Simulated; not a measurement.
**H5OPSSi (SMILES O[SiH](P)S): density, localisation and related maps**

```yaml
atoms:
  - { symbol: O, position_ang: [-1.6183, 0.5835, 0.5298] }
  - { symbol: Si, position_ang: [-0.0377, 0.2124, 0.2730] }
  - { symbol: P, position_ang: [0.1513, -1.7038, -0.8893] }
  - { symbol: S, position_ang: [0.9820, 1.6373, -0.9505] }
  - { symbol: H, position_ang: [-2.1531, 0.7776, -0.2427] }
  - { symbol: H, position_ang: [0.5485, 0.1904, 1.6316] }
  - { symbol: H, position_ang: [-0.2916, -2.4887, 0.2089] }
  - { symbol: H, position_ang: [1.5261, -1.8539, -0.5670] }
  - { symbol: H, position_ang: [0.9813, 2.5989, -0.0109] }
```

Geometry: PBE0-D4/def2-TZVP.

These are results of RKS PBE0-D4/def2-TZVPP, not measurements.

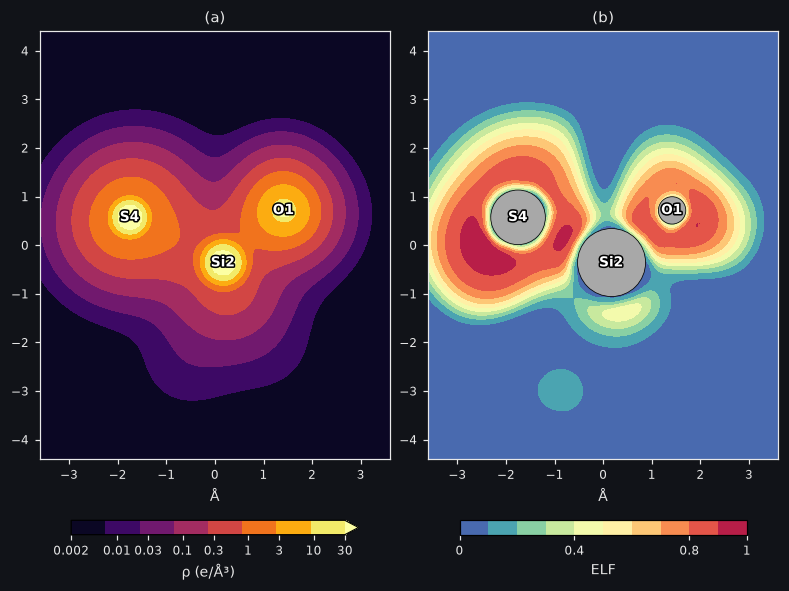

Figure 1. (a) electron density; (b) electron localisation function on the plane of atoms O1, Si2 and S4. Grey discs cover the atomic cores in the ELF map.

Q: Interpret the plot.

A: The plane passes through O, Si and S nuclei. Si–O (1.64 Å): ρ is about 1.2 e/Å³ halfway; the ELF peaks at about 0.90 between the atoms, as expected for a shared but strongly polarised pair. Si–S (2.14 Å): ρ at the midpoint is about 0.84 e/Å³; the ELF peaks at about 0.90 between the atoms (localised, covalent bonding). The ELF also peaks beside S4 and O1, away from the bonds: lone-pair regions.

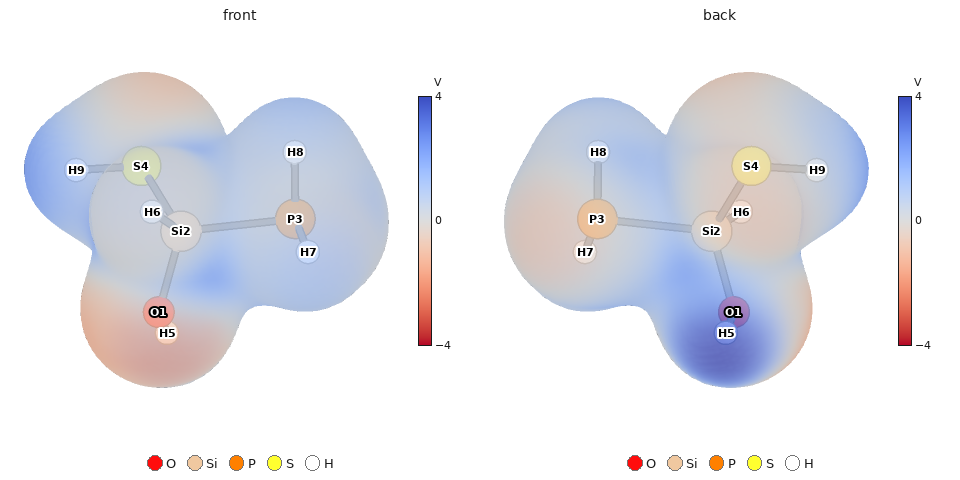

Figure 2. The molecular electrostatic potential painted on the density surface at 0.004 e/bohr³, seen from the front and from behind; the colour scale runs from red (negative) to blue (positive).

Q: Where is the surface potential most negative and most positive?

A: The most negative region (about −1.3 V, or −30 kcal/mol for a unit charge) lies over O1, the most positive (about +3.6 V, or +83 kcal/mol for a unit charge) over H5. O1 is a likely acceptor of a hydrogen bond.

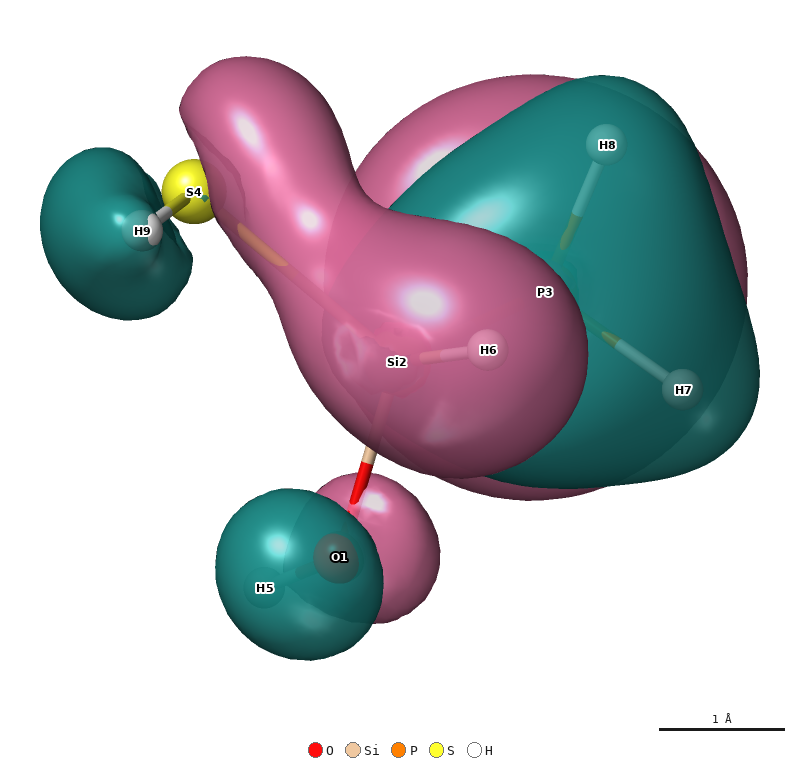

Figure 3. The HOMO at ±0.06 Å⁻³ᐟ² (teal and pink are the two phases), seen at a tilt.

Q: What is the character of this orbital?

A: By Hirshfeld shares it lies mainly on P3 (about 65 %) and Si2 (about 15 %). Its energy is −7.65 eV.

Run time: the PBE0-D4/def2-TZVPP single point behind this (9 atoms in its input) took 4.7 s (wall time) on 2 threads of Arm Neoverse V1. The command was `dft run in.yaml --threads 2 --pin off --events-out ev --progress --plain --max-ram 4352MiB`. The host was shared with other jobs. The program was a development build.
